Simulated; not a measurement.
**Geometry relaxation, with input and output: CH14O4Si4 (part 2 of 2)**

The same run, continued: CH14O4Si4; RKS PBE0-D4/def2-TZVP. The geometry is a transition state displaced along its imaginary mode. The reaction was set up to form Si1–O10 and O2–H9 and to break Si1–O2 and H9–O10 (atoms counted from 1 in the order of the input); sticks are drawn by distance alone.

Geometry of the input (Å):
```
Si -0.5916  0.3343  0.3051
O  -0.3620  0.0890  -1.7541
Si 0.7820  0.4025  -2.8969
O  -1.2751  0.4080  1.8086
Si -1.0884  -0.4765  3.1566
O  0.6075  -0.7608  0.5454
Si 1.6866  -1.8800  0.0412
C  -0.0598  2.1158  0.0901
H  -1.2855  -0.1088  -1.5709
O  -2.0124  -0.2773  -0.4532
H  0.5206  1.7112  -3.5482
H  2.1225  0.4664  -2.2452
H  0.7676  -0.6814  -3.9023
H  -1.2485  -1.9319  2.8946
H  0.2529  -0.2438  3.7534
H  -2.1393  -0.0329  4.1026
H  3.0684  -1.3381  0.1395
H  1.4273  -2.2709  -1.3713
H  1.5798  -3.0890  0.8994
H  0.0680  2.5780  1.0724
H  -0.8302  2.6846  -0.4408
H  0.8713  2.2373  -0.4689
H  -2.8614  0.0642  -0.1572
```

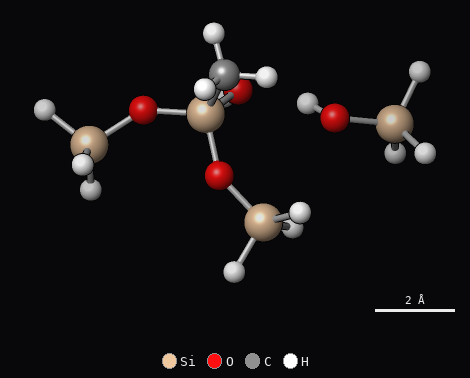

Fig. 1: The geometry at step 28 of the log (ball-and-stick view, seen on its broad side).

**Trajectory as extended XYZ (Å, eV, eV/Å), 10 of the 50 frames kept, from step=1 to step=50**
```
23
Properties=species:S:1:pos:R:3:forces:R:3 step=1 energy=-40952.54750
Si   -0.5916    0.3343    0.3051    0.0434   0.1406   0.5071
O    -0.3620    0.0890   -1.7541    3.8965   0.7821  -1.1958
Si    0.7820    0.4025   -2.8969   -0.2102  -0.0479   0.0147
O    -1.2751    0.4080    1.8086   -0.0421   0.1223   0.2014
Si   -1.0884   -0.4765    3.1566    0.0257  -0.0378   0.2012
O     0.6075   -0.7608    0.5454   -0.1246   0.0387  -0.0977
Si    1.6866   -1.8800    0.0412   -0.1102   0.0704   0.0408
C    -0.0598    2.1158    0.0901   -0.0822  -0.0742  -0.0153
H    -1.2855   -0.1088   -1.5709   -2.1657  -0.5636  -1.0413
O    -2.0124   -0.2773   -0.4532   -1.1471   0.0389   1.0588
H     0.5206    1.7112   -3.5482   -0.0280  -0.0040  -0.0205
H     2.1225    0.4664   -2.2452   -0.2094  -0.0458   0.0609
H     0.7676   -0.6814   -3.9023    0.0277  -0.0312  -0.1033
H    -1.2485   -1.9319    2.8946   -0.0044  -0.0251   0.0107
H     0.2529   -0.2438    3.7534    0.0101  -0.0345   0.0662
H    -2.1393   -0.0329    4.1026   -0.0228  -0.0356   0.1210
H     3.0684   -1.3381    0.1395   -0.0588   0.0260   0.0068
H     1.4273   -2.2709   -1.3713   -0.0013   0.0086   0.0025
H     1.5798   -3.0890    0.8994   -0.0243   0.0515  -0.0093
H     0.0680    2.5780    1.0724   -0.0077  -0.0604  -0.0538
H    -0.8302    2.6846   -0.4408    0.0115  -0.0333   0.0049
H     0.8713    2.2373   -0.4689   -0.0287  -0.0998  -0.0072
H    -2.8614    0.0642   -0.1572    0.2526  -0.1858   0.2470
23
Properties=species:S:1:pos:R:3:forces:R:3 step=6 energy=-40953.54015
Si   -0.7176    0.3528    0.6670    0.0808   0.0561  -0.1002
O    -0.0088    0.1471   -2.1474    0.3092   0.0474   0.0656
Si    0.9646    0.4415   -3.4266   -0.0327   0.0358  -0.0604
O    -1.3890    0.3863    2.1619   -0.0413  -0.0808   0.0195
Si   -1.1740   -0.5111    3.5214   -0.0052   0.0324  -0.0091
O     0.4720   -0.7468    0.7228   -0.0268   0.0062   0.0121
Si    1.5258   -1.8158    0.0821    0.0225  -0.0141   0.0152
C    -0.1183    2.0524    0.2423   -0.0362   0.0226   0.0579
H    -0.9556    0.0068   -2.1292   -0.1620  -0.0445  -0.1013
O    -1.9108   -0.1728   -0.3602   -0.1357   0.1037   0.2409
H     0.6245    1.7287   -4.0942    0.0015  -0.0186  -0.0149
H     2.3336    0.5295   -2.8561   -0.0423  -0.0078  -0.0402
H     0.9097   -0.6453   -4.4416   -0.0039   0.0026   0.0011
H    -1.3374   -1.9579    3.2247   -0.0076  -0.0105   0.0165
H     0.1790   -0.2814    4.0897   -0.0044  -0.0027   0.0109
H    -2.2038   -0.0868    4.5001   -0.0075  -0.0023   0.0203
H     2.8863   -1.2168    0.0859   -0.0161  -0.0026  -0.0126
H     1.1680   -2.2087   -1.3017   -0.0195  -0.0086   0.0135
H     1.5222   -3.0308    0.9367    0.0238   0.0108   0.0225
H    -0.0237    2.6650    1.1434   -0.0082  -0.0544  -0.0297
H    -0.8248    2.5445   -0.4312    0.0508  -0.0023   0.0260
H     0.8513    2.0164   -0.2544   -0.0118  -0.0112  -0.0182
H    -2.7732   -0.1970    0.0645    0.0725  -0.0571  -0.1354
23
Properties=species:S:1:pos:R:3:forces:R:3 step=12 energy=-40953.68657
Si   -0.6475    0.4111    0.7807   -0.1263  -0.0445  -0.0390
O     0.4650    0.1521   -2.1922    0.0224   0.0284  -0.2847
Si    0.8486    0.3736   -3.7821    0.0961  -0.0409   0.1755
O    -1.5397    0.2804    2.1471    0.0782  -0.0372  -0.0589
Si   -1.4545   -0.5944    3.5379   -0.1116   0.0224   0.0120
O     0.5279   -0.7001    0.8621   -0.0715   0.0565   0.1406
Si    1.5684   -1.7534    0.1725    0.2540  -0.0359  -0.2122
C     0.0327    2.1137    0.5693   -0.0489   0.0673   0.0522
H    -0.4566    0.0150   -1.9239    0.0403   0.0195  -0.0743
O    -1.6524    0.0364   -0.4884   -0.0872   0.0470   0.1688
H     0.1602    1.5539   -4.3774   -0.0259  -0.0165   0.0575
H     2.3196    0.5928   -3.8335   -0.1032  -0.0026   0.0476
H     0.5188   -0.8147   -4.6186   -0.0447   0.0014   0.0486
H    -1.6234   -2.0436    3.2540    0.0617   0.0020  -0.0181
H    -0.1594   -0.3624    4.2312   -0.0335  -0.0143  -0.0342
H    -2.5763   -0.1608    4.4087    0.0410   0.0360  -0.0080
H     2.7526   -1.0286   -0.3858   -0.1554  -0.1162   0.1220
H     0.9056   -2.5157   -0.9259    0.0536   0.0110   0.1815
H     2.0219   -2.6853    1.2533   -0.0709   0.1024  -0.1764
H     0.1628    2.5995    1.5434    0.0143  -0.0651  -0.1306
H    -0.6403    2.7305   -0.0355    0.0603  -0.0582   0.0923
H     1.0004    2.0734    0.0649   -0.0370   0.0079  -0.0028
H    -2.5340   -0.2735   -0.2619    0.1940   0.0297  -0.0596
23
Properties=species:S:1:pos:R:3:forces:R:3 step=17 energy=-40953.74748
Si   -0.6341    0.4128    0.8074   -0.0065  -0.0433   0.2582
O     0.6068    0.2424   -2.2303    0.0134   0.0605   0.0503
Si    0.8025    0.3120   -3.8568    0.0152  -0.0730  -0.0838
O    -1.6034    0.2210    2.1051   -0.0243  -0.0286  -0.0189
Si   -1.6029   -0.5997    3.5279    0.0054   0.0016  -0.0198
O     0.5309   -0.7123    0.9170   -0.0279   0.0361  -0.0139
Si    1.6323   -1.6852    0.1910    0.0030  -0.0261  -0.0172
C     0.0733    2.1033    0.6873    0.0636   0.0269  -0.1261
H    -0.2911    0.1657   -1.8731   -0.0752  -0.0320  -0.0292
O    -1.5561    0.1458   -0.5441    0.0704   0.0952   0.0726
H     0.1003    1.4761   -4.4657   -0.0100   0.0088   0.0303
H     2.2584    0.4368   -4.1051    0.0027  -0.0058   0.0089
H     0.2869   -0.9234   -4.5117    0.0130   0.0163  -0.0240
H    -1.7146   -2.0605    3.2790   -0.0013   0.0029   0.0049
H    -0.3556   -0.3277    4.2873   -0.0036   0.0019  -0.0003
H    -2.7745   -0.1427    4.3134   -0.0026   0.0043  -0.0039
H     2.7563   -0.8946   -0.3632    0.0021   0.0014  -0.0007
H     0.9849   -2.4911   -0.8744    0.0142   0.0085  -0.0059
H     2.1509   -2.6048    1.2362    0.0004   0.0059   0.0079
H     0.7401    2.3564    1.5201   -0.0963  -0.1593  -0.1378
H    -0.7128    2.8606    0.6357    0.0167  -0.0400  -0.0265
H     0.6448    2.1276   -0.2478    0.0260   0.1620   0.1013
H    -2.3231   -0.4184   -0.4353    0.0016  -0.0241  -0.0263
23
Properties=species:S:1:pos:R:3:forces:R:3 step=23 energy=-40953.76403
Si   -0.6369    0.4197    0.8224    0.0051   0.0267   0.0001
O     0.5671    0.2947   -2.2621   -0.0208   0.0004  -0.0024
Si    0.8014    0.2409   -3.8852    0.0089   0.0064  -0.0080
O    -1.6110    0.2027    2.1103    0.0134  -0.0166   0.0088
Si   -1.6183   -0.6067    3.5387   -0.0102   0.0068  -0.0048
O     0.5192   -0.7162    0.9017   -0.0195  -0.0218  -0.0142
Si    1.6407   -1.6470    0.1497    0.0182   0.0200   0.0079
C     0.0790    2.1101    0.7485   -0.0051  -0.0077   0.0075
H    -0.3354    0.2427   -1.9086    0.0167   0.0022   0.0001
O    -1.5624    0.2126   -0.5353   -0.0092  -0.0159   0.0030
H     0.1501    1.3887   -4.5771    0.0019  -0.0091   0.0029
H     2.2668    0.3031   -4.1010   -0.0036  -0.0021   0.0018
H     0.2661   -1.0149   -4.4828   -0.0018   0.0028   0.0058
H    -1.7157   -2.0702    3.3016    0.0027  -0.0003   0.0004
H    -0.3820   -0.3169    4.3093   -0.0003   0.0000   0.0004
H    -2.8030   -0.1526    4.3063    0.0016   0.0013   0.0012
H     2.7551   -0.8186   -0.3691   -0.0055  -0.0001  -0.0038
H     1.0193   -2.4266   -0.9495   -0.0006  -0.0019   0.0027
H     2.1698   -2.5879    1.1705   -0.0059  -0.0032  -0.0029
H     0.7571    2.2741    1.5886    0.0038   0.0038   0.0058
H    -0.7037    2.8701    0.7829   -0.0048   0.0000  -0.0037
H     0.6446    2.2337   -0.1776    0.0048  -0.0043  -0.0061
H    -2.2674   -0.4357   -0.4825    0.0099   0.0127  -0.0025
23
Properties=species:S:1:pos:R:3:forces:R:3 step=28 energy=-40953.76843
Si   -0.6530    0.4179    0.8249    0.0121   0.0011  -0.0220
O     0.5422    0.4665   -2.2573   -0.0214  -0.0320  -0.1353
Si    0.8060    0.1527   -3.8511   -0.0073   0.0169   0.1004
O    -1.6195    0.1634    2.1103   -0.0066  -0.0009  -0.0026
Si   -1.6325   -0.6319    3.5451    0.0068   0.0033   0.0007
O     0.4752   -0.7496    0.8420    0.0069  -0.0157  -0.0157
Si    1.6520   -1.5802    0.0571   -0.0272   0.0011   0.0028
C     0.0991    2.0939    0.8123    0.0189   0.0156  -0.0062
H    -0.3626    0.4002   -1.9117    0.0229   0.0076   0.0081
O    -1.5929    0.2925   -0.5334   -0.0010  -0.0126   0.0280
H     0.1995    1.1933   -4.7296   -0.0001  -0.0272   0.0163
H     2.2758    0.1487   -4.0401    0.0095   0.0027   0.0003
H     0.2528   -1.1727   -4.2537   -0.0039   0.0299   0.0122
H    -1.7053   -2.0987    3.3220   -0.0051   0.0005   0.0000
H    -0.4077   -0.3179    4.3251    0.0015   0.0014   0.0009
H    -2.8292   -0.1845    4.2979   -0.0009  -0.0038  -0.0019
H     2.7367   -0.6737   -0.3914   -0.0056  -0.0081   0.0100
H     1.0852   -2.3176   -1.1005    0.0038   0.0129   0.0010
H     2.1984   -2.5661    1.0252    0.0097   0.0154  -0.0005
H     0.7522    2.2311    1.6777   -0.0140  -0.0042  -0.0188
H    -0.6712    2.8680    0.8333    0.0148  -0.0114   0.0031
H     0.6968    2.2226   -0.0943   -0.0179  -0.0013   0.0269
H    -2.2976   -0.3578   -0.5099    0.0039   0.0088  -0.0079
23
Properties=species:S:1:pos:R:3:forces:R:3 step=34 energy=-40953.77313
Si   -0.6617    0.4374    0.8183    0.0064   0.0111   0.0048
O     0.5083    0.6320   -2.2917   -0.0049  -0.0232  -0.0450
Si    0.7943    0.0275   -3.7925   -0.0221   0.0124   0.0273
O    -1.6334    0.1417    2.0907   -0.0020  -0.0015  -0.0011
Si   -1.6490   -0.6799    3.5104    0.0031   0.0003   0.0003
O     0.4395   -0.7560    0.7777   -0.0086  -0.0094  -0.0167
Si    1.6665   -1.4930   -0.0219    0.0027   0.0050   0.0061
C     0.1321    2.0933    0.8886   -0.0038  -0.0029   0.0051
H    -0.3885    0.5681   -1.9271    0.0058   0.0036   0.0093
O    -1.6060    0.4008   -0.5402    0.0008  -0.0012  -0.0001
H     0.1901    0.8788   -4.8566    0.0119  -0.0160   0.0145
H     2.2666   -0.0017   -3.9630    0.0002  -0.0016  -0.0039
H     0.2466   -1.3514   -3.9439    0.0071   0.0228  -0.0006
H    -1.7265   -2.1420    3.2604   -0.0014   0.0005  -0.0005
H    -0.4232   -0.3829    4.2959    0.0000  -0.0003  -0.0001
H    -2.8447   -0.2439    4.2714   -0.0003  -0.0007  -0.0006
H     2.7254   -0.5199   -0.3846   -0.0026  -0.0020   0.0031
H     1.1598   -2.1730   -1.2405    0.0009   0.0015   0.0033
H     2.2295   -2.5139    0.8982    0.0022   0.0041  -0.0013
H     0.8089    2.1587    1.7435   -0.0032   0.0005  -0.0043
H    -0.6166    2.8829    0.9795    0.0038  -0.0056  -0.0023
H     0.7106    2.2666   -0.0219    0.0015  -0.0004  -0.0008
H    -2.3283   -0.2300   -0.5509    0.0024   0.0028   0.0035
23
Properties=species:S:1:pos:R:3:forces:R:3 step=39 energy=-40953.77537
Si   -0.6652    0.4481    0.8098    0.0043   0.0099   0.0119
O     0.4913    0.6439   -2.3110   -0.0045   0.0011   0.0053
Si    0.7428   -0.0517   -3.7762   -0.0055  -0.0007  -0.0109
O    -1.6447    0.1351    2.0718    0.0021   0.0055   0.0004
Si   -1.6715   -0.7222    3.4703   -0.0026  -0.0003   0.0014
O     0.4058   -0.7707    0.7303   -0.0154   0.0009  -0.0119
Si    1.7156   -1.4064   -0.0239    0.0139  -0.0041   0.0059
C     0.1705    2.0812    0.9254   -0.0026  -0.0032  -0.0016
H    -0.3999    0.6150   -1.9279    0.0038   0.0001  -0.0031
O    -1.6123    0.4772   -0.5465   -0.0054  -0.0016  -0.0010
H     0.2172    0.7897   -4.8874    0.0019  -0.0012   0.0050
H     2.2093   -0.2034   -3.9323    0.0037  -0.0021   0.0009
H     0.0896   -1.3881   -3.8689    0.0019   0.0035   0.0013
H    -1.7886   -2.1746    3.1832    0.0013  -0.0005   0.0000
H    -0.4335   -0.4757    4.2541    0.0009  -0.0015  -0.0006
H    -2.8509   -0.2760    4.2505   -0.0001   0.0007   0.0007
H     2.7153   -0.3541   -0.3289    0.0006   0.0016  -0.0025
H     1.3097   -2.1041   -1.2691    0.0005  -0.0015  -0.0016
H     2.3133   -2.3967    0.9075    0.0012  -0.0011   0.0010
H     0.8395    2.1127    1.7884   -0.0026  -0.0002  -0.0042
H    -0.5588    2.8877    1.0235    0.0036  -0.0042   0.0005
H     0.7634    2.2586    0.0247   -0.0018  -0.0001   0.0038
H    -2.3578   -0.1257   -0.5674    0.0005  -0.0010  -0.0007
23
Properties=species:S:1:pos:R:3:forces:R:3 step=45 energy=-40953.77603
Si   -0.6783    0.4496    0.8000    0.0019  -0.0049   0.0006
O     0.4739    0.6396   -2.3074    0.0015  -0.0011   0.0002
Si    0.7351   -0.0700   -3.7645    0.0001   0.0025   0.0000
O    -1.6449    0.1419    2.0731   -0.0028   0.0026  -0.0012
Si   -1.6681   -0.7364    3.4586   -0.0013   0.0002   0.0014
O     0.3706   -0.7871    0.6951   -0.0041   0.0043   0.0015
Si    1.7265   -1.3752   -0.0154    0.0070  -0.0015  -0.0005
C     0.1828    2.0689    0.9173    0.0014   0.0011  -0.0022
H    -0.4209    0.6217   -1.9328   -0.0014  -0.0001  -0.0001
O    -1.6407    0.5031   -0.5446   -0.0015  -0.0002   0.0017
H     0.2542    0.7804   -4.8884   -0.0015   0.0004  -0.0007
H     2.1999   -0.2613   -3.8919    0.0007  -0.0011   0.0005
H     0.0482   -1.3886   -3.8625    0.0005  -0.0010   0.0002
H    -1.8383   -2.1796    3.1523    0.0009   0.0002  -0.0001
H    -0.4053   -0.5423    4.2175    0.0002  -0.0015  -0.0009
H    -2.8145   -0.2653    4.2727    0.0004   0.0005   0.0001
H     2.6970   -0.2875   -0.2899    0.0001   0.0008  -0.0013
H     1.3855   -2.0866   -1.2722   -0.0005  -0.0009  -0.0004
H     2.3309   -2.3437    0.9347   -0.0007  -0.0008  -0.0001
H     0.8646    2.0838    1.7705    0.0004  -0.0005   0.0012
H    -0.5337    2.8842    1.0335   -0.0007   0.0009   0.0006
H     0.7649    2.2463    0.0096   -0.0001   0.0002   0.0009
H    -2.3891   -0.0961   -0.5652   -0.0004   0.0000  -0.0012
23
Properties=species:S:1:pos:R:3:forces:R:3 step=50 energy=-40953.77609
Si   -0.6778    0.4536    0.8011   -0.0041   0.0034   0.0007
O     0.4767    0.6278   -2.3058    0.0023   0.0009  -0.0018
Si    0.7350   -0.0705   -3.7688   -0.0007  -0.0021   0.0040
O    -1.6454    0.1480    2.0743    0.0022  -0.0003  -0.0004
Si   -1.6711   -0.7406    3.4533   -0.0008  -0.0036   0.0009
O     0.3727   -0.7816    0.6992    0.0004  -0.0037   0.0011
Si    1.7298   -1.3733   -0.0065    0.0006  -0.0001   0.0023
C     0.1812    2.0741    0.9167    0.0017  -0.0011  -0.0002
H    -0.4182    0.6126   -1.9314   -0.0016  -0.0008  -0.0002
O    -1.6396    0.5034   -0.5443    0.0014   0.0002  -0.0016
H     0.2261    0.7752   -4.8840    0.0008   0.0007  -0.0007
H     2.2017   -0.2353   -3.9107    0.0004   0.0016  -0.0007
H     0.0722   -1.4015   -3.8659   -0.0014  -0.0004  -0.0002
H    -1.8955   -2.1747    3.1381    0.0007   0.0027   0.0005
H    -0.3879   -0.5964    4.1889   -0.0035   0.0003  -0.0012
H    -2.7858   -0.2392    4.2931    0.0029   0.0000  -0.0006
H     2.6989   -0.2865   -0.2895   -0.0002   0.0007  -0.0019
H     1.3893   -2.0959   -1.2571    0.0007   0.0013  -0.0006
H     2.3353   -2.3329    0.9518   -0.0002  -0.0012  -0.0002
H     0.8618    2.0903    1.7708    0.0002   0.0004   0.0004
H    -0.5362    2.8889    1.0315   -0.0014   0.0015   0.0001
H     0.7643    2.2513    0.0098   -0.0001  -0.0001  -0.0007
H    -2.3872   -0.0969   -0.5647   -0.0005  -0.0001   0.0011
```

**Results in brief**

```tsv
quantity	value
outcome	converged
total energy	−40953.7761 eV
mean-field energy	−40953.1979 eV
dispersion energy	−0.5783 eV
SCF solution under orbital rotations	stable
largest force (length of the vector) at the end	0.005 eV/Å
dipole moment	1.62 D
wall time	1.9 min (CPU time 3.2 min)
peak memory	1.1 GiB
```

Hardware: one NVIDIA H100 GPU, with 4 threads of AMD EPYC 7R13. The host and GPU were shared with other jobs. The program was a development build.
